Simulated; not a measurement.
## Nudged elastic band, with input and output: C3H6Si

- system: C3H6Si, SMILES C#C[SiH2]C
- method: RKS LDA/def2-SVP

It belongs to a series of runs on one base structure; here: band between the two ends. Figures and captions count atoms from 1; the log counts them from 0 in places.

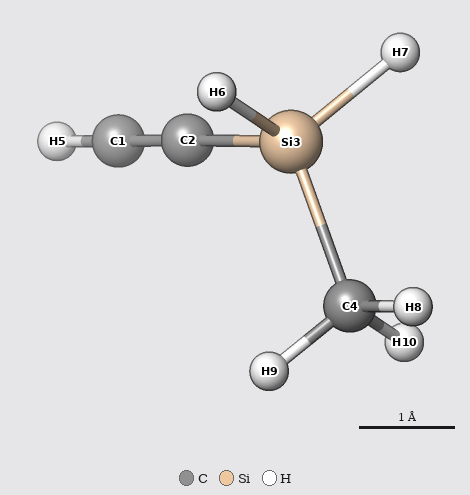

The input geometry (ball-and-stick view, seen at a tilt; atoms are numbered from 1 in the order of the input). Bond lengths as drawn: C–C 1.22 Å, C–H 1.09 to 1.11 Å, C–Si 1.83 to 1.87 Å and H–Si 1.51 Å.

## Key numbers

- outcome: converged
- highest image above the start: 0.072 eV
- highest image above the end: 0.072 eV
- hardware: 1 thread of Arm Neoverse N1, 24 GiB of memory available, shared host
- wall time: 84 s
- peak memory: 0.26 GiB

Whether the highest image is a saddle point, and of what order, was not checked.

## Input file
```yaml
crystal:
  periodic: [false, false, false]
  atoms:
    - { symbol: C, position_ang: [-1.474434, 1.193367, -1.806378] }
    - { symbol: C, position_ang: [-0.5613, 0.843759, -1.068682] }
    - { symbol: Si, position_ang: [0.783437, 0.301828, 0.043267] }
    - { symbol: C, position_ang: [0.203078, -1.093793, 1.137283] }
    - { symbol: H, position_ang: [-2.281896, 1.505792, -2.461721] }
    - { symbol: H, position_ang: [1.218321, 1.48451, 0.869442] }
    - { symbol: H, position_ang: [1.949728, -0.133097, -0.805864] }
    - { symbol: H, position_ang: [1.021455, -1.424005, 1.811312] }
    - { symbol: H, position_ang: [-0.656078, -0.768581, 1.760204] }
    - { symbol: H, position_ang: [-0.119213, -1.960981, 0.524038] }
basis:
  gaussian: { orbitals: def2-SVP }
hamiltonian:
  xc: lda
neb:
  order_check: false
  images: 9
  f_tol: 0.05
  max_iterations: 60
  initial_path: idpp
  spring: 20.0
  final_atoms:
    - { symbol: C, position_ang: [-1.52137858, 1.34688418, -1.65327816] }
    - { symbol: C, position_ang: [-0.57653688, 0.89389841, -1.01897181] }
    - { symbol: Si, position_ang: [0.81487915, 0.19849496, -0.0606684] }
    - { symbol: C, position_ang: [0.20102536, -1.08998356, 1.14101323] }
    - { symbol: H, position_ang: [-2.35822966, 1.74763074, -2.21729019] }
    - { symbol: H, position_ang: [1.49755634, 1.32754929, 0.66712866] }
    - { symbol: H, position_ang: [1.80167599, -0.3998986, -1.02955383] }
    - { symbol: H, position_ang: [-0.52512134, -0.6458334, 1.85356791] }
    - { symbol: H, position_ang: [-0.30105919, -1.91940238, 0.60078901] }
    - { symbol: H, position_ang: [1.0502868, -1.51054064, 1.72016457] }
```

Run as:
```bash
dft run input.yaml --threads 1 --pin off --max-ram 2048MiB --backend cpu --events-out ev --progress --plain --runs-dir out
```

## The program's output
```
Engine: dft, aarch64-unknown-linux-gnu
Functional definition: SPW92
  exchange = slater_x
  correlation = pw_c
1018 factors; their error is unknown
mean field evaluation 1: about -11006.5391 eV, gradient 6.5e1 eV
mean field evaluation 2: about -10993.8440 eV, gradient 9.0e1 eV
mean field evaluation 4: about -11017.0074 eV, gradient 1.6e1 eV
mean field evaluation 8: about -11017.6559 eV, gradient 1.5e-1 eV
mean field evaluation 16: about -11017.6055 eV, gradient 6.1e-5 eV
mean field -11017.60548325 eV, -404.8895335080 hartree, gradient 6.1e-5 eV, S^2 0.000000; 0 other end points of the search recorded, 0 dependent functions left out
the calculation of the forces begins
reference -11017.60551691 eV, -404.8895347453 hartree; 19, 19 occupied and 71, 71 virtual orbitals, 1018 factors
1018 factors; their error is unknown
mean field evaluation 32: about -11017.6055 eV, gradient 3.6e-4 eV
mean field -11017.60546244 eV, -404.8895327434 hartree, gradient 6.0e-5 eV, S^2 0.000000; 0 other end points of the search recorded, 0 dependent functions left out
[... from here on the field's lines of each further geometry are left out, up to the last ...]
NEB iter   1: max|band force component| = 2.825e-1 eV/Å  barrier→ = 0.0829 eV  barrier← = 0.0828 eV  CI = image 5  Δτ_max = 0.0491 Å  (282 SCF iters)
NEB iter   2: max|band force component| = 1.343e-1 eV/Å  barrier→ = 0.0729 eV  barrier← = 0.0729 eV  CI = image 5  Δτ_max = 0.0266 Å  (254 SCF iters)
the calculation of the forces begins
reference -11017.59875486 eV, -404.8892862445 hartree; 19, 19 occupied and 71, 71 virtual orbitals, 1018 factors
1018 factors; their error is unknown
mean field evaluation 480: about -11016.9507 eV, gradient 1.6e1 eV
mean field -11017.53390083 eV, -404.8869029027 hartree, gradient 1.6e-5 eV, S^2 0.000000; 1 other end points of the search recorded, 0 dependent functions left out
the calculation of the forces begins
reference -11017.53393440 eV, -404.8869041363 hartree; 19, 19 occupied and 71, 71 virtual orbitals, 1018 factors
NEB iter   3: max|band force component| = 3.035e-2 eV/Å  barrier→ = 0.0716 eV  barrier← = 0.0716 eV  CI = image 5  Δτ_max = 0.0000 Å  (492 SCF iters)
```

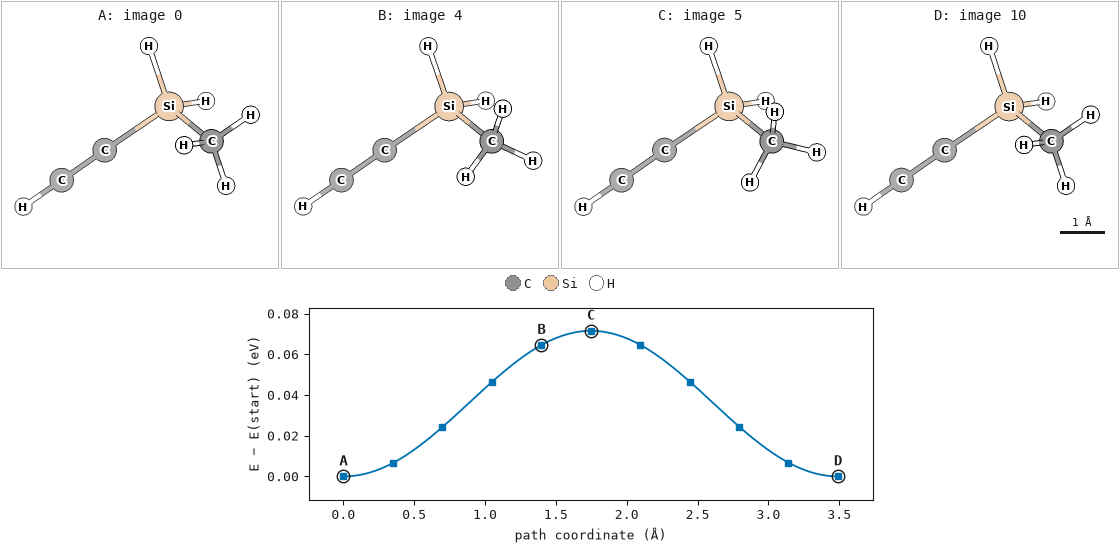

Images of the last band (counted from 0; ball-and-stick, seen at a tilt) above the energy along the path; the line is a cubic interpolation that uses the forces. The highest image is number 5, 0.072 eV above the start and 0.072 eV above the end (the climbing image); start and end have the same energy. The path is 3.49 Å long. The band converged in 3 iterations.

```
Total energy: -11017.53393440 eV, -404.8869041363 hartree
Atom 0 at    -1.545624     1.687230    -1.274950 Å, force    -0.002707     0.011053    -0.009688 eV/Å
Atom 1 at    -0.583782     1.070968    -0.833049 Å, force     0.002592    -0.018119     0.013570 eV/Å
Atom 2 at     0.821853     0.122780    -0.150444 Å, force     0.001989     0.017255    -0.013383 eV/Å
Atom 3 at     0.214082    -1.240571     0.985861 Å, force     0.005751    -0.021344     0.016502 eV/Å
Atom 4 at    -2.394500     2.236949    -1.670260 Å, force    -0.000701     0.000040     0.001091 eV/Å
Atom 5 at     1.716401     1.087693     0.583388 Å, force     0.004090     0.007049     0.000888 eV/Å
Atom 6 at     1.604685    -0.439441    -1.308413 Å, force     0.003611     0.000551    -0.007309 eV/Å
Atom 7 at     0.613250    -1.110426     2.012816 Å, force    -0.005203     0.001056    -0.000162 eV/Å
Atom 8 at    -0.893880    -1.228853     1.041971 Å, force    -0.003853     0.001658    -0.001198 eV/Å
Atom 9 at     0.530614    -2.237531     0.615980 Å, force    -0.005567     0.000800    -0.000310 eV/Å
Dipole moment:    -0.116818    -0.111171     0.096270 e Å
this run last wrote the band of iteration 3 to [file]
```

## The last band as extended XYZ (Å, eV, eV/Å)
```
10
Properties=species:S:1:pos:R:3:forces:R:3 image=0 energy=-11017.60548
C    -1.4744    1.1934   -1.8064    0.0010   0.0000   0.0010
C    -0.5613    0.8438   -1.0687   -0.0022   0.0009   0.0003
Si    0.7834    0.3018    0.0433    0.0033  -0.0005  -0.0018
C     0.2031   -1.0938    1.1373   -0.0022   0.0012  -0.0010
H    -2.2819    1.5058   -2.4617   -0.0002   0.0001  -0.0005
H     1.2183    1.4845    0.8694   -0.0006   0.0014   0.0000
H     1.9497   -0.1331   -0.8059    0.0014  -0.0002  -0.0005
H     1.0215   -1.4240    1.8113    0.0004   0.0000   0.0002
H    -0.6561   -0.7686    1.7602   -0.0009  -0.0014   0.0014
H    -0.1192   -1.9610    0.5240    0.0000  -0.0015   0.0009
10
Properties=species:S:1:pos:R:3:forces:R:3 image=1 energy=-11017.59889
C    -1.5068    1.2935   -1.7097    0.0000   0.0015  -0.0023
C    -0.5735    0.8835   -1.0307    0.0011  -0.0146  -0.0125
Si    0.7975    0.2623    0.0050   -0.0022   0.0102   0.0057
C     0.2101   -1.1237    1.1091    0.0072  -0.0010  -0.0063
H    -2.3320    1.6607   -2.3125    0.0003  -0.0023  -0.0012
H     1.3183    1.4148    0.8238   -0.0047   0.0048   0.0066
H     1.9051   -0.2069   -0.9026    0.0046   0.0048   0.0040
H     0.9758   -1.3540    1.8796    0.0065  -0.0156  -0.0079
H    -0.7311   -0.8381    1.6232    0.0087   0.0087   0.0161
H     0.0197   -2.0433    0.5178   -0.0216   0.0034  -0.0022
10
Properties=species:S:1:pos:R:3:forces:R:3 image=2 energy=-11017.58124
C    -1.5296    1.3937   -1.6086   -0.0009   0.0042  -0.0058
C    -0.5814    0.9273   -0.9894    0.0030  -0.0274  -0.0148
Si    0.8086    0.2249   -0.0335   -0.0017   0.0148   0.0053
C     0.2144   -1.1542    1.0799    0.0100  -0.0081  -0.0010
H    -2.3675    1.8118   -2.1584    0.0001  -0.0032  -0.0019
H     1.4192    1.3415    0.7728   -0.0084   0.0088   0.0107
H     1.8494   -0.2742   -1.0018    0.0096   0.0087   0.0047
H     0.9085   -1.2872    1.9361    0.0125  -0.0222  -0.0150
H    -0.7941   -0.9211    1.4801    0.0106   0.0169   0.0257
H     0.1557   -2.1138    0.5257   -0.0347   0.0077  -0.0079
10
Properties=species:S:1:pos:R:3:forces:R:3 image=3 energy=-11017.55905
C    -1.5432    1.4933   -1.5029   -0.0015   0.0070  -0.0087
C    -0.5855    0.9742   -0.9431    0.0029  -0.0328  -0.0091
Si    0.8165    0.1893   -0.0721   -0.0001   0.0187  -0.0006
C     0.2160   -1.1842    1.0500    0.0086  -0.0151   0.0085
H    -2.3889    1.9584   -2.0005   -0.0002  -0.0030  -0.0017
H     1.5205    1.2631    0.7161   -0.0078   0.0108   0.0105
H     1.7811   -0.3354   -1.1037    0.0119   0.0091   0.0028
H     0.8230   -1.2239    1.9784    0.0157  -0.0203  -0.0129
H    -0.8433   -1.0156    1.3343    0.0055   0.0208   0.0248
H     0.2869   -2.1703    0.5466   -0.0351   0.0047  -0.0136
10
Properties=species:S:1:pos:R:3:forces:R:3 image=4 energy=-11017.54088
C    -1.5484    1.5915   -1.3920   -0.0019   0.0093  -0.0100
C    -0.5863    1.0228   -0.8910    0.0025  -0.0295   0.0021
Si    0.8209    0.1555   -0.1109    0.0015   0.0203  -0.0083
C     0.2157   -1.2131    1.0189    0.0059  -0.0224   0.0165
H    -2.3976    2.1001   -1.8385   -0.0005  -0.0017  -0.0006
H     1.6204    1.1785    0.6533   -0.0030   0.0100   0.0064
H     1.6992   -0.3905   -1.2066    0.0096   0.0063  -0.0015
H     0.7235   -1.1647    2.0045    0.0086  -0.0116  -0.0084
H    -0.8769   -1.1193    1.1879    0.0010   0.0156   0.0134
H     0.4125   -2.2118    0.5774   -0.0236   0.0039  -0.0097
10
Properties=species:S:1:pos:R:3:forces:R:3 image=5 energy=-11017.53390
C    -1.5456    1.6872   -1.2750   -0.0027   0.0111  -0.0097
C    -0.5838    1.0710   -0.8330    0.0026  -0.0181   0.0136
Si    0.8219    0.1228   -0.1504    0.0020   0.0173  -0.0134
C     0.2141   -1.2406    0.9859    0.0058  -0.0213   0.0165
H    -2.3945    2.2369   -1.6703   -0.0007   0.0000   0.0011
H     1.7164    1.0877    0.5834    0.0041   0.0070   0.0009
H     1.6047   -0.4394   -1.3084    0.0036   0.0006  -0.0073
H     0.6132   -1.1104    2.0128   -0.0052   0.0011  -0.0002
H    -0.8939   -1.2289    1.0420   -0.0039   0.0017  -0.0012
H     0.5306   -2.2375    0.6160   -0.0056   0.0008  -0.0003
10
Properties=species:S:1:pos:R:3:forces:R:3 image=6 energy=-11017.54081
C    -1.5346    1.7813   -1.1572   -0.0023   0.0107  -0.0077
C    -0.5793    1.1174   -0.7739    0.0040  -0.0093   0.0273
Si    0.8162    0.0913   -0.1904    0.0013   0.0127  -0.0176
C     0.2118   -1.2671    0.9521    0.0059  -0.0219   0.0176
H    -2.3780    2.3721   -1.5016    0.0000   0.0015   0.0030
H     1.8004    0.9934    0.5079    0.0092   0.0023  -0.0065
H     1.4990   -0.4828   -1.4045   -0.0038  -0.0036  -0.0109
H     0.4973   -1.0608    2.0042   -0.0227   0.0120   0.0001
H    -0.8937   -1.3486    0.9039   -0.0009  -0.0098  -0.0181
H     0.6438   -2.2474    0.6625    0.0095   0.0055   0.0127
10
Properties=species:S:1:pos:R:3:forces:R:3 image=7 energy=-11017.55888
C    -1.5159    1.8684   -1.0389   -0.0024   0.0086  -0.0054
C    -0.5719    1.1579   -0.7158    0.0053   0.0010   0.0327
Si    0.8071    0.0609   -0.2312   -0.0005   0.0051  -0.0176
C     0.2082   -1.2912    0.9174    0.0087  -0.0130   0.0122
H    -2.3500    2.4995   -1.3304    0.0008   0.0024   0.0042
H     1.8714    0.9000    0.4270    0.0111  -0.0014  -0.0104
H     1.3903   -0.5203   -1.4929   -0.0089  -0.0072  -0.0121
H     0.3727   -1.0149    1.9793   -0.0340   0.0168   0.0008
H    -0.8767   -1.4711    0.7702    0.0024  -0.0199  -0.0260
H     0.7480   -2.2405    0.7182    0.0175   0.0077   0.0216
10
Properties=species:S:1:pos:R:3:forces:R:3 image=8 energy=-11017.58101
C    -1.4892    1.9496   -0.9209   -0.0024   0.0049  -0.0029
C    -0.5619    1.1929   -0.6609    0.0055   0.0078   0.0287
Si    0.7944    0.0313   -0.2733   -0.0021  -0.0015  -0.0145
C     0.2029   -1.3140    0.8821    0.0103  -0.0028   0.0072
H    -2.3094    2.6211   -1.1562    0.0016   0.0026   0.0042
H     1.9286    0.8098    0.3413    0.0087  -0.0031  -0.0104
H     1.2810   -0.5530   -1.5740   -0.0095  -0.0078  -0.0101
H     0.2408   -0.9752    1.9381   -0.0343   0.0121  -0.0033
H    -0.8439   -1.5958    0.6444    0.0075  -0.0219  -0.0230
H     0.8398   -2.2179    0.7822    0.0146   0.0096   0.0241
10
Properties=species:S:1:pos:R:3:forces:R:3 image=9 energy=-11017.59872
C    -1.4536    2.0257   -0.8038   -0.0023   0.0004  -0.0006
C    -0.5486    1.2234   -0.6101    0.0029   0.0089   0.0157
Si    0.7786    0.0024   -0.3170   -0.0023  -0.0031  -0.0098
C     0.1949   -1.3358    0.8466    0.0078   0.0042   0.0014
H    -2.2548    2.7373   -0.9793    0.0022   0.0023   0.0028
H     1.9731    0.7241    0.2512    0.0041  -0.0028  -0.0062
H     1.1728   -0.5813   -1.6489   -0.0054  -0.0051  -0.0056
H     0.1024   -0.9447    1.8811   -0.0216   0.0051  -0.0015
H    -0.7964   -1.7211    0.5292    0.0069  -0.0143  -0.0128
H     0.9147   -2.1811    0.8539    0.0078   0.0044   0.0166
10
Properties=species:S:1:pos:R:3:forces:R:3 image=10 energy=-11017.60546
C    -1.5520    1.7706   -1.1461   -0.0017  -0.0074   0.0017
C    -0.5958    1.1024   -0.7728   -0.0032   0.0042  -0.0040
Si    0.8121    0.0872   -0.2026    0.0014   0.0058  -0.0018
C     0.2241   -1.2555    0.9518    0.0118  -0.0021   0.0036
H    -2.3995    2.3624   -1.4789    0.0017   0.0048  -0.0001
H     1.7982    0.9933    0.4880   -0.0005   0.0007   0.0017
H     1.4867   -0.5048   -1.4129   -0.0010  -0.0017  -0.0003
H    -0.2718   -0.8160    1.8425    0.0008  -0.0027  -0.0059
H    -0.5019   -1.9203    0.4392   -0.0026   0.0000   0.0020
H     1.0830   -1.8705    1.2946   -0.0067  -0.0015   0.0031
```
